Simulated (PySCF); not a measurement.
C2H4N2, SMILES `C=NC=N`.

PySCF calculation, 6-31+G* basis, gas phase; geometry: GFN2-xTB. No frequency check shows the geometry to be a minimum.

Coordinates in Å:

```
C1      -1.6796    0.0558    0.0000
N2      -0.5323   -0.4586    0.0000
C3       0.5897    0.3715    0.0000
N4       1.7713   -0.0414    0.0000
H5      -1.8671    1.1363    0.0000
H6      -2.5408   -0.5967    0.0000
H7       0.4229    1.4539    0.0000
H8       1.8507   -1.0573    0.0000
```

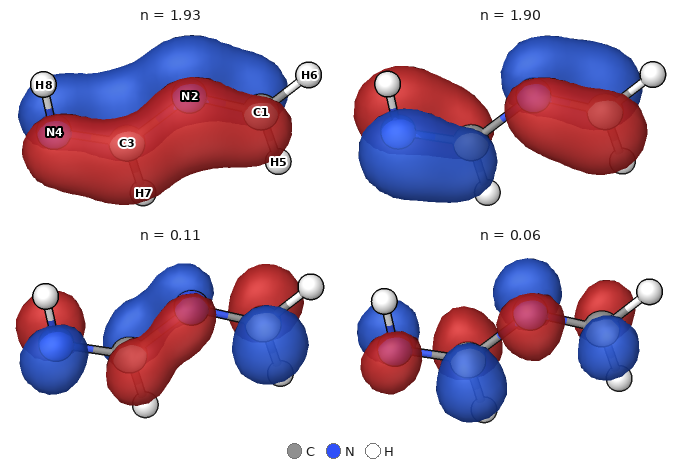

Natural orbitals of the π active space, CASSCF(4,4), singlet state, in order of falling occupation.

How multiconfigurational is the state?

Answer. The leading determinant weighs 0.92; the effective number of unpaired electrons, Σ n²(2−n)², is 0.11; the most occupied of the weakly occupied orbitals holds 0.11 e, as in an ordinary closed-shell π system. The active space lowers the energy by 1.68 eV against Hartree–Fock.

Where does the lowest triplet lie relative to the singlet, at this geometry and within this active space?

Answer. 4.38 eV above it by strongly contracted NEVPT2 (+4.18 eV by CASSCF); a small basis tends to put such gaps a few tenths of an eV too high. This is a vertical energy for π states alone; a state that uses lone pairs or σ orbitals may lie lower.

Run time: 13 s on 1 thread of Arm Neoverse V2 (shared host), peak memory 0.34 GiB.
